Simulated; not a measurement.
**GeH2 (model cell, started as rutile): the cell at rest**

Aim: bring GeH2 (model cell, started as rutile) to small forces and stress, as phonons need.

Calculated with an electronic-structure code; DFT PBEsol, scalar-relativistic, plane waves, PAW.

The structure was built from a prototype and need not be the compound's stable phase.

### 1. The structure

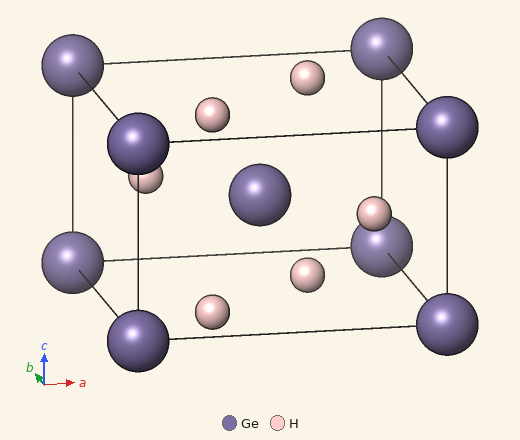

Start, viewed slightly off an axis; germanium purple, hydrogen pink. Some periodic images of atoms are drawn too.

Coordinates:

```cif
data_structure
_symmetry_space_group_name_H-M 'P 1'
_symmetry_Int_Tables_number 1
_cell_length_a 5.3590
_cell_length_b 5.3590
_cell_length_c 3.4566
_cell_angle_alpha 90.000
_cell_angle_beta 90.000
_cell_angle_gamma 90.000
_cell_volume 99.27
loop_
_atom_site_label
_atom_site_type_symbol
_atom_site_fract_x
_atom_site_fract_y
_atom_site_fract_z
_atom_site_occupancy
Ge1 Ge 0.00000 0.00000 0.00000 1
Ge2 Ge 0.50000 0.50000 0.50000 1
H3 H 0.30500 0.30500 0.00000 1
H4 H 0.69500 0.69500 0.00000 1
H5 H 0.80500 0.19500 0.50000 1
H6 H 0.19500 0.80500 0.50000 1
```

### 2. A coarse first look

First a cheap look: the gap decides the mesh and the occupations, the pressure tells how far the cell has to move.

input.yaml reads:

```yaml
crystal:
  lattice:
    - [5.359, 0.0, 0.0]
    - [0.0, 5.359, 0.0]
    - [0.0, 0.0, 3.45656]
  atoms:
    - { symbol: Ge, position: [0.0, 0.0, 0.0] }
    - { symbol: Ge, position: [0.5, 0.5, 0.5] }
    - { symbol: H, position: [0.305, 0.305, 0.0] }
    - { symbol: H, position: [0.695, 0.695, 0.0] }
    - { symbol: H, position: [0.805, 0.195, 0.5] }
    - { symbol: H, position: [0.195, 0.805, 0.5] }
kpoints:
  mp_grid: { grid: [4, 4, 6] }
hamiltonian:
  xc: pbesol
scf:
  occupations: { method: gaussian, width: 0.1 }
output:
  forces: true
  stress: true
  eigenvalues: true
```

Run with:

```
dft run input.yaml --threads 8 --pin off --max-ram 14336MiB --backend cpu --events-out ev --progress --plain --runs-dir out
```

Numbers of over 12 decimals in the logs are rounded to 6 here.

The program printed:

```text
Engine: dft, aarch64-unknown-linux-gnu
Pseudopotentials: kind: paw
Pseudopotential: Ge, paw, valence charge 14, recommended cutoff 420 eV (normal), Ge.paw
Pseudopotential: H, paw, valence charge 1, recommended cutoff 420 eV (normal), H.paw
Functional definition: PBEsol
  exchange = pbesol_x
  correlation = pbesol_c
Crystal: 6 atoms, lattice volume = 99.269 Å³
[...]
k-point 0: bands = [... 12 lower, -1.8444, -1.8444, 1.5182, 3.5374, 3.5374, 4.2408, 5.0483, 5.4398, ... 2 higher]
  k-point 1: bands = [... 12 lower, -1.5632, -1.5632, 0.4356, 2.8204, 3.7291, 3.7291, 4.8084, 5.7838, ... 2 higher]
  k-point 2: bands = [... 12 lower, -1.4531, -0.8224, -0.8224, 0.3531, 3.7410, 3.7410, 5.2980, 5.7059, ... 2 higher]
  k-point 23: bands = [... 12 lower, -1.8387, -1.8387, -0.6662, -0.6662, 2.4119, 2.4119, 6.1464, 6.1464, ... 2 higher]
[key lines of the parts left out:]
SCF converged after 7 iterations
Free energy (F): -8564.945750 eV
Fermi energy:    2.650354 eV
P = ⅓ Tr σ = -10.8773 GPa (-108.773 kbar)
```

The job ended after 0.73 s (8 threads of Arm Neoverse V2, shared host; peak memory 0.42 GiB; 2.8 s of CPU time).

This step gave:

* pressure: -10.88 GPa
* volume per atom: 16.54 Å³
* gap on the k-mesh: 0 eV

The coarse mesh shows no gap and a pressure of -10.9 GPa.

### 3. Rough relaxation

A rough relaxation comes first, because large forces or stress need no tight tolerances yet.

Edit input.yaml of step 2 so:

```diff
@@ -22 +22,6 @@
   eigenvalues: true
+relax:
+  adjacent_minimum: "off"
+  f_tol: 0.05
+  max_steps: 80
+  cell: { stress_tol: 0.5 }
```

The program printed:

```text
[...]
Crystal: 6 atoms, lattice volume = 99.269 Å³
Basis set: ecut = 420 eV, 1955 PW (Γ), exchange–correlation on 72×72×48 points (8 copies of the dense FFT grid, shifted against one another)
Bands: 22, of which v1, the nominal top of the filled ones, is band 16 counted from 1 (15 counted from 0)
Symmetry: 16 space group operations
[...]
k-points: 24 of 96
[...]
cell:  # Å, volume = 60.5888 Å³
    - [4.294265, 0, 0]
    - [0, 4.294265, 0]
    - [0, 0, 3.285602]
  atoms:
    - { symbol: Ge, position: [1.6522332043226367e-19, -8.025132706709898e-19, 0] }
    - { symbol: Ge, position: [0.5, 0.500000, 0.5] }
    - { symbol: H, position: [0.313162, 0.313162, 0] }
    - { symbol: H, position: [0.686838, 0.686838, 0] }
    - { symbol: H, position: [0.813162, 0.186838, 0.5] }
    - { symbol: H, position: [0.186838, 0.813162, 0.5] }
[key lines of the parts left out:]
SCF converged after 5 iterations
Free energy (F): -8566.745540 eV
Fermi energy:    7.379600 eV
P = ⅓ Tr σ = -0.1209 GPa (-1.209 kbar)
```

Elapsed: 5.7 s, on 8 threads; peak memory 0.45 GiB; 35 s of CPU time.

The steps of the relaxation:

```tsv
step	energy less that of the first step (eV)	largest force component (eV/Å)	pressure (GPa)	volume (Å³)
1	0.0000	0.0359	-10.88	99.27
2	-0.8431	0.0155	-9.39	86.23
3	-1.4536	0.0575	-5.81	73.98
4	-1.7205	0.0384	-1.50	64.10
5	-1.7328	0.0374	1.25	60.83
6	-1.7398	0.0063	0.15	62.04
7	-1.7652	0.0180	-1.08	63.08
8	-1.7907	0.0339	-2.11	62.93
9	-1.8002	0.0222	-1.18	61.37
10	-1.7970	0.0517	1.54	58.88
11	-1.8089	0.0221	-0.05	60.59
12*	-1.7998	0.0223	-0.12	60.59
```

Relaxation steps marked * repeat the geometry before them on a plane-wave basis chosen anew for their cell, so energy and pressure can jump there. Relaxation step 10 was tried and not accepted.

The run keeps the 16 symmetry operations that it works with, so distortions that break them were not tested.

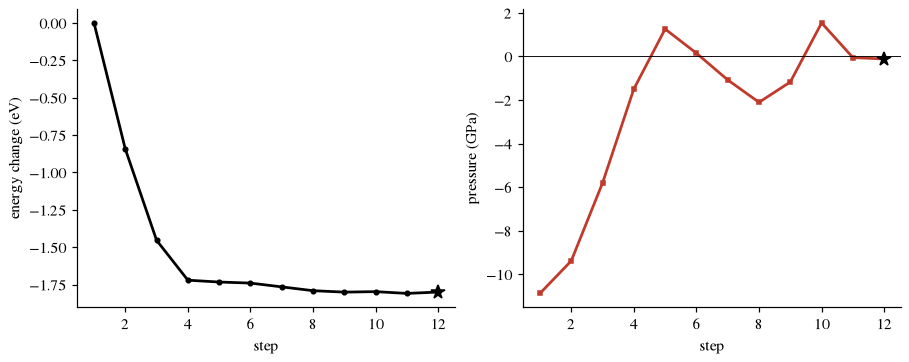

Energy and pressure along the relaxation. Stars mark steps on a basis chosen anew.

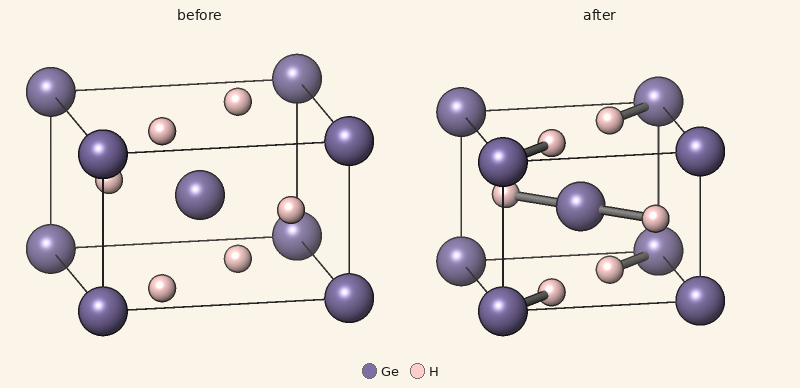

Before and after, at one scale. Bonds to atoms that aren't drawn are left out.

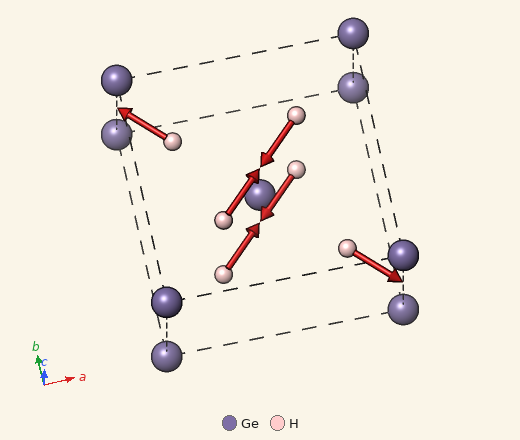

Displacements in the relaxation, exaggerated, measured against the changing cell; the longest in the cell stands for 0.05 Å. Some periodic images of atoms are drawn too.

```tsv
cell as run	before	after	change
a (Å)	5.359	4.294	-19.9 %
b (Å)	5.359	4.294	-19.9 %
c (Å)	3.457	3.286	-4.9 %
volume (Å³/atom)	16.54	10.10	-39.0 %
```

The atoms that moved most (Å, as changes of fractional coordinates times the final cell):

```tsv
atom	dx	dy	dz	length
H5	0.035	-0.035	0.000	0.050
H4	-0.035	-0.035	0.000	0.050
H6	-0.035	0.035	0.000	0.050
H3	0.035	0.035	0.000	0.050
```

This step gave:

```yaml
pressure: -0.1209 GPa
volume_per_atom: 10.10 Å³
```

In this step the volume went from 16.54 to 10.10 Å³/atom.

### 4. Relaxation

Harmonic phonons are second derivatives at a point where the forces vanish, and they are wanted at zero stress, so atoms and cell are relaxed first.

input.yaml reads:

```yaml
crystal:
  lattice:
    - [4.2942654432, 0.0, 0.0]
    - [0.0, 4.2942654432, 0.0]
    - [0.0, 0.0, 3.2856016994]
  atoms:
    - { symbol: Ge, position: [0.0, 0.0, 0.0] }
    - { symbol: Ge, position: [0.5, 0.5, 0.5] }
    - { symbol: H, position: [0.3131615989, 0.3131615989, 0.0] }
    - { symbol: H, position: [0.6868384011, 0.6868384011, 0.0] }
    - { symbol: H, position: [0.8131615989, 0.1868384011, 0.5] }
    - { symbol: H, position: [0.1868384011, 0.8131615989, 0.5] }
kpoints:
  mp_grid: { grid: [8, 8, 10] }
hamiltonian:
  xc: pbesol
scf:
  occupations: { method: gaussian, width: 0.1 }
output:
  forces: true
  stress: true
  eigenvalues: true
  write_density: true
  write_potential: true
  elf: true
  volumetric_format: npy
relax:
  adjacent_minimum: "off"
  f_tol: 0.005
  max_steps: 80
  cell: { stress_tol: 0.05 }
```

The program printed:

```text
[...]
Crystal: 6 atoms, lattice volume = 60.589 Å³
Basis set: ecut = 420 eV, 1147 PW (Γ), exchange–correlation on 60×60×48 points (8 copies of the dense FFT grid, shifted against one another)
Bands: 22, of which v1, the nominal top of the filled ones, is band 16 counted from 1 (15 counted from 0)
Symmetry: 16 space group operations
[...]
k-points: 90 of 640
[...]
SCF iter   1: F=—  HF=-8566.751557 eV  |F-HF|=—  |Δ(HF+E_count)|=         —  Δρ=7.92e-3  dr2=2.90e-2  ethr=1.77e-3  ⟨swp⟩=5.2  Hψ=8243  notcnv=0
[...]
SCF iter   7: F=-8566.740803 eV  HF=-8566.740803 eV  |F-HF|=1.07e-8  |Δ(HF+E_count)|=   8.50e-7  Δρ=5.37e-6  dr2=3.14e-8  ethr=3.13e-10  ⟨swp⟩=8.4  Hψ=12809  notcnv=0
SCF 1 converged in 7 iterations: F = -8566.740803 eV  dr2 = 3.14e-8
[...]
relax step   1: F+E_penalty+E_count = -8566.74080271 eV  Δ(F+E_penalty+E_count) = +0.000e0 eV  max|allowed force component| = 3.430e-2 eV/Å  Δτ_max = 0.0000 Å  P = -0.314 GPa  Ω = 60.589 Å³  (7 SCF iters, dr2 threshold 1.00e-7 eV, accepted)
Crystal: 6 atoms, lattice volume = 60.436 Å³
Basis set: ecut = 420 eV, 1163 PW (Γ), exchange–correlation on 60×60×48 points (8 copies of the dense FFT grid, shifted against one another)
[...]
SCF iter   5: F=-8566.743698 eV  HF=-8566.743698 eV  |F-HF|=9.91e-8  |Δ(HF+E_count)|=   1.16e-8  Δρ=1.48e-5  dr2=1.12e-7  ethr=1.87e-9  ⟨swp⟩=8.3  Hψ=12765  notcnv=0
SCF 2 converged in 5 iterations: F = -8566.743698 eV  dr2 = 1.12e-7
relax step   2: F+E_penalty+E_count = -8566.74369773 eV  Δ(F+E_penalty+E_count) = -2.895e-3 eV  max|allowed force component| = 4.958e-3 eV/Å  Δτ_max = 0.0189 Å  P = +0.082 GPa  Ω = 60.436 Å³  energy of the carried Pulay correction = +1.314e-4 eV  (5 SCF iters, dr2 threshold 6.00e-7 eV, accepted)
Crystal: 6 atoms, lattice volume = 60.600 Å³
Basis set: ecut = 420 eV, 1187 PW (Γ), exchange–correlation on 60×60×48 points (8 copies of the dense FFT grid, shifted against one another)
[...]
SCF iter   5: F=-8566.743656 eV  HF=-8566.743656 eV  |F-HF|=1.78e-9  |Δ(HF+E_count)|=   1.34e-8  Δρ=4.28e-6  dr2=1.39e-8  ethr=6.04e-11  ⟨swp⟩=5.7  Hψ=10118  notcnv=0
SCF 3 converged in 5 iterations: F = -8566.743656 eV  dr2 = 1.39e-8
relax step   3: F+E_penalty+E_count = -8566.74365582 eV  Δ(F+E_penalty+E_count) = +4.191e-5 eV  max|allowed force component| = 1.248e-3 eV/Å  Δτ_max = 0.0040 Å  P = -0.047 GPa  Ω = 60.600 Å³  energy of the carried Pulay correction = -9.448e-6 eV  (5 SCF iters, dr2 threshold 1.93e-8 eV, accepted)
[...]
relax step   4: F+E_penalty+E_count = -8566.74369242 eV  Δ(F+E_penalty+E_count) = -3.660e-5 eV  max|allowed force component| = 5.387e-4 eV/Å  Δτ_max = 0.0009 Å  P = -0.010 GPa  Ω = 60.584 Å³  energy of the carried Pulay correction = +4.285e-6 eV  (3 SCF iters, dr2 threshold 3.22e-8 eV, accepted)
[...]
relax step   5: F+E_penalty+E_count = -8566.74373774 eV  Δ(F+E_penalty+E_count) = -4.532e-5 eV  max|allowed force component| = 5.354e-4 eV/Å  Δτ_max = 0.0000 Å  P = -0.011 GPa  Ω = 60.584 Å³  stress off target by 5.10e-2 GPa  SCF on the basis re-selected at this cell (its energy is not comparable with the rows above)  (6 SCF iters)
[...]
relax step   6: F+E_penalty+E_count = -8566.74373720 eV  Δ(F+E_penalty+E_count) = +5.367e-7 eV  max|allowed force component| = 4.144e-5 eV/Å  Δτ_max = 0.0015 Å  P = +0.003 GPa  Ω = 60.598 Å³  energy of the carried Pulay correction = -1.476e-5 eV  (4 SCF iters, dr2 threshold 6.51e-9 eV, accepted)
[...]
SCF iter   1: F=—  HF=-8566.743733 eV  |F-HF|=—  |Δ(HF+E_count)|=         —  Δρ=5.35e-6  dr2=5.97e-9  ethr=1.17e-7  ⟨swp⟩=2.9  Hψ=12711  notcnv=0
eigensolver tolerance schedule: the retry pair's looser diagonalisation over-reported the residual by 6291.51 of it (diagonalisation noise at 0.31 of the residual, at the tolerance the schedule requests for it); recorded, not acted on — ethr = c·dr2/N_el stays at c = 1.0e-1
[...]
SCF iter   2: F=—  HF=-8566.743755 eV  |F-HF|=—  |Δ(HF+E_count)|=   2.22e-5  Δρ=3.08e-6  dr2=2.69e-9  ethr=1.87e-11  ⟨swp⟩=2.3  Hψ=3487  notcnv=0
[...]
SCF iter   4: F=-8566.743755 eV  HF=-8566.743755 eV  |F-HF|=9.09e-12  |Δ(HF+E_count)|=  6.75e-10  Δρ=2.72e-7  dr2=1.77e-11  ethr=1.00e-12  ⟨swp⟩=4.0  Hψ=8700  notcnv=0
SCF 7 converged in 4 iterations: F = -8566.743755 eV  dr2 = 1.77e-11
relax step   7: F+E_penalty+E_count = -8566.74375515 eV  Δ(F+E_penalty+E_count) = -1.795e-5 eV  max|allowed force component| = 3.722e-5 eV/Å  Δτ_max = 0.0000 Å  P = +0.003 GPa  Ω = 60.598 Å³  stress off target by 6.20e-3 GPa  SCF on the basis re-selected at this cell (its energy is not comparable with the rows above)  (4 SCF iters)
[...]
SCF converged after 4 iterations
Free energy (F): -8566.743755 eV
[...]
Internal energy: -8566.736703 eV  (E = F + TS)
E sigma→0 (E₀):  -8566.740229 eV
Entropy (-TS):   -0.007053 eV (-1.175 meV/atom)
Fermi energy:    7.132813 eV
[...]
--- Forces (eV/Å), atoms counted from 1 ---
  atom   1  Ge     0.00000000    -0.00000000     0.00000000
  atom   2  Ge     0.00000000     0.00000000     0.00000000
  atom   3  H     -0.00003722    -0.00003722     0.00000000
  atom   4  H      0.00003722     0.00003722    -0.00000000
  atom   5  H     -0.00003722     0.00003722     0.00000000
  atom   6  H      0.00003722    -0.00003722    -0.00000000
  max |Σ_I F_I| component: 2.71e-20 eV/Å
--- Stress (GPa, compression-positive) ---
        0.006200      -0.000000       0.000000
       -0.000000       0.006200       0.000000
        0.000000       0.000000      -0.003819
  P = ⅓ Tr σ = 0.0029 GPa (0.029 kbar)
--- Band table (eV; the first three rows and the last of 90) ---
  k-point 0: bands = [... 12 lower, 1.0559, 1.0559, 5.4251, 8.6319, 9.0125, 9.8459, 9.8459, 12.3449, ... 2 higher]
  k-point 1: bands = [... 12 lower, 1.1753, 1.1753, 4.4282, 9.1514, 9.2281, 9.8960, 9.8960, 10.6379, ... 2 higher]
  k-point 2: bands = [... 12 lower, 1.5195, 1.5195, 2.6470, 8.4389, 9.5681, 9.8362, 9.8362, 10.0870, ... 2 higher]
  k-point 89: bands = [... 12 lower, 1.2304, 1.2304, 1.7594, 1.7594, 5.5343, 5.5343, 13.9482, 13.9482, ... 2 higher]
--- Relaxed structure (5 steps of the walk, 5 accepted, 2 SCFs on fresh bases) ---
[...]
cell:  # Å, volume = 60.5981 Å³
    - [4.323338, 0, 0.0]
    - [0, 4.323338, 0.0]
    - [0.0, 0.0, 3.242057]
  atoms:
    - { symbol: Ge, position: [-2.6089263919997246e-19, 0, 0.0] }
    - { symbol: Ge, position: [0.5, 0.5, 0.500000] }
    - { symbol: H, position: [0.309006, 0.309006, 0.0] }
    - { symbol: H, position: [0.690994, 0.690994, 0.0] }
    - { symbol: H, position: [0.809006, 0.190994, 0.500000] }
    - { symbol: H, position: [0.190994, 0.809006, 0.500000] }
```

The job ended after 6.3 s (8 threads; peak memory 0.47 GiB; 44 s of CPU time).

Step by step:

```tsv
step	energy less that of the first step (eV)	largest force component (eV/Å)	pressure (GPa)	volume (Å³)
1	0.0000	0.0343	-0.31	60.59
2	-0.0029	0.0050	0.08	60.44
3	-0.0029	0.0012	-0.05	60.60
4	-0.0029	0.0005	-0.01	60.58
5*	-0.0029	0.0005	-0.01	60.58
6	-0.0029	0.0000	0.00	60.60
7*	-0.0030	0.0000	0.00	60.60
```

Relaxation steps marked * repeat the geometry before them on a plane-wave basis chosen anew for their cell, so energy and pressure can jump there.

The run keeps the 16 symmetry operations that it works with, so distortions that break them were not tested.

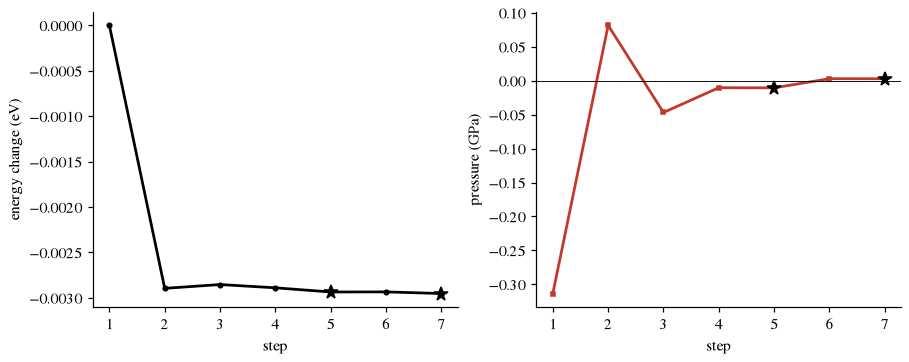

Energy and pressure along the relaxation. Stars mark steps on a basis chosen anew.

```tsv
conventional cell, symmetrised	before	after	change
a (Å)	4.294	4.323	+0.7 %
b (Å)	4.294	4.323	+0.7 %
c (Å)	3.286	3.242	-1.3 %
volume (Å³/atom)	10.10	10.10	+0.0 %
```

The atoms that moved most (Å, as changes of fractional coordinates times the final cell):

```tsv
atom	dx	dy	dz	length
H4	0.018	0.018	0.000	0.025
H5	-0.018	0.018	0.000	0.025
H6	0.018	-0.018	0.000	0.025
H3	-0.018	-0.018	0.000	0.025
```

Numbers from this step:

```
pressure : 0.002860 GPa
```

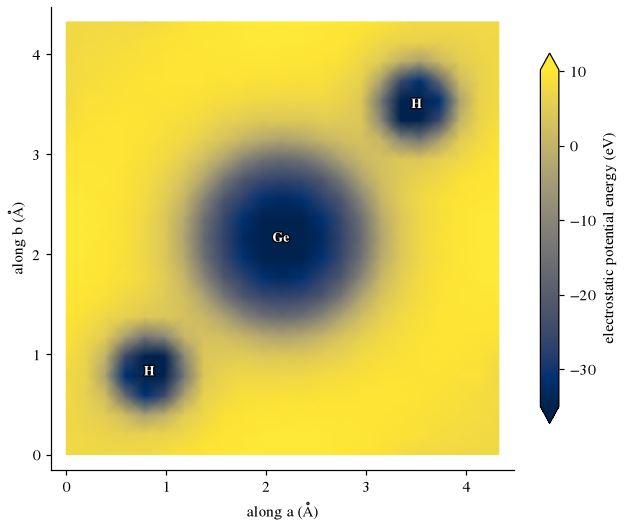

Electrostatic potential energy in the ab plane at fractional z = 0.000, with atoms of Ge and H within 0.2 Å of it. With pseudopotentials it is smooth inside the atoms' cores, unlike the true potential. The map starts off the cell's origin, so that atoms lie inside it.

(Continued in part 2 of 2.)

[Logs are printed without paths, hosts, clocks, repeated set-up lines and the standing remarks that a program may print on its own settings, such as how far it seeks lower states.]

[Hosts, paths, dates, database ids (printed as entryN), source tags and the programs' standing remarks are cut or masked in the printed files.]
